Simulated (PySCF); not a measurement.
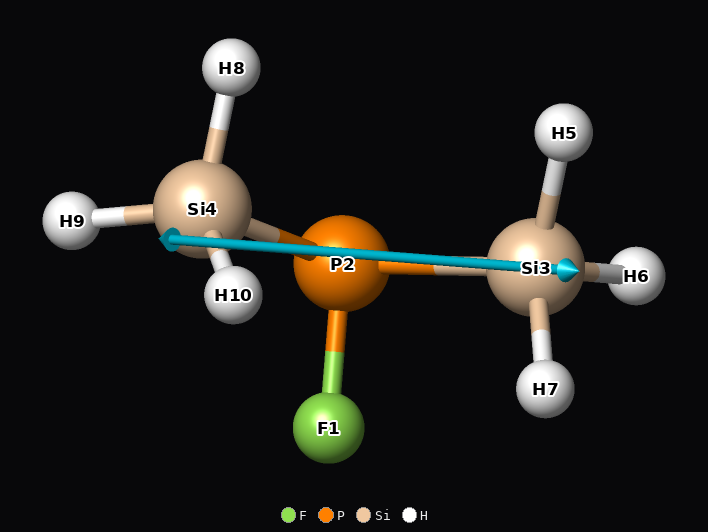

The double arrow shows the direction of the transition dipole to excited singlet state 3 (its length means nothing). Geometry: a distorted geometry made from a computed GFN2-xTB structure, not a minimum. Method: TDDFT CAM-B3LYP/def2-SVPD, vertical, gas phase, core orbitals frozen in the response (PySCF 2.14.0).

Question. Give its energy, strength and character.

Answer. 5.85 eV (212 nm), oscillator strength 0.045, mainly HOMO → LUMO+1 (weight 0.91); transition dipole 1.43 D.

The TDDFT CAM-B3LYP/def2-SVPD run behind this (10 atoms in its input) took 15 s of wall time on one thread of Arm Neoverse V1, with a peak memory of 0.68 GiB. The host was shared, so the time is rough.
